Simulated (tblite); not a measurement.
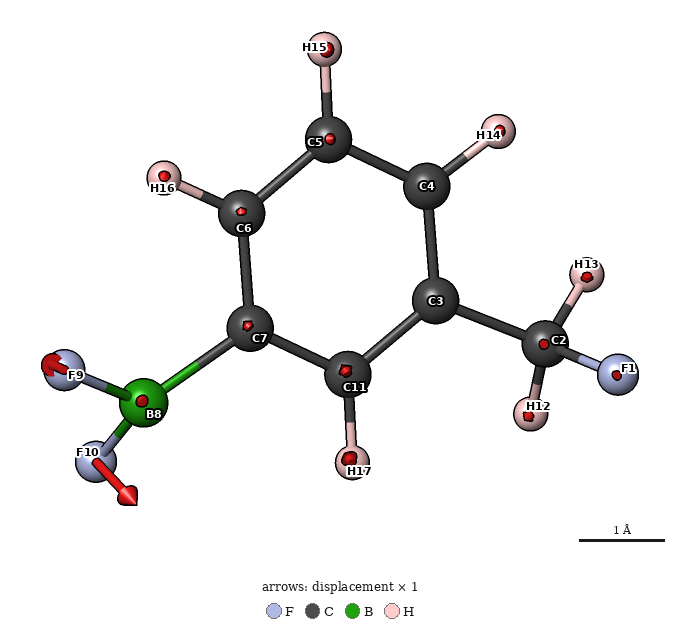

A relaxation of C₇H₆BF₃. The starting structure is drawn; red arrows show the displacements, at their true length. The two geometries are superimposed by the best rigid fit.

The picture is a ball-and-stick view, seen at a tilt.

Theory: GFN2-xTB geometry optimisation, gas phase in tblite 0.8.0. 

### Atoms of which element are displaced furthest, and by how much?

Fluorine: up to 1.01 Å, against 0.23 Å for hydrogen.

### What did the optimiser do to the structure, and how much energy did it gain?

The largest move after the best rigid fit is that of F10, 1.01 Å. By element the largest moves are F 1.01 Å, H 0.23 Å, C 0.17 Å, B 0.14 Å. Near-neighbour distances that change, for instance: B8–F10 1.464 → 1.320 Å, B8–F9 1.445 → 1.320 Å, C2–H13 1.132 → 1.095 Å, C2–H12 1.122 → 1.095 Å. Among the angles between lasting bonds that change: C7–B8–F10 114.4° → 123.0°, H12–C2–H13 104.7° → 110.4°, F1–C2–H12 112.1° → 106.5°. The energy falls by 1.034 eV in 75 geometry steps.

The GFN2-xTB geometry optimisation behind this (17 atoms in its input) took 2.4 s on one thread of Intel Xeon at 2.5 GHz, with a peak memory of 0.18 GiB. The host was shared with other jobs.
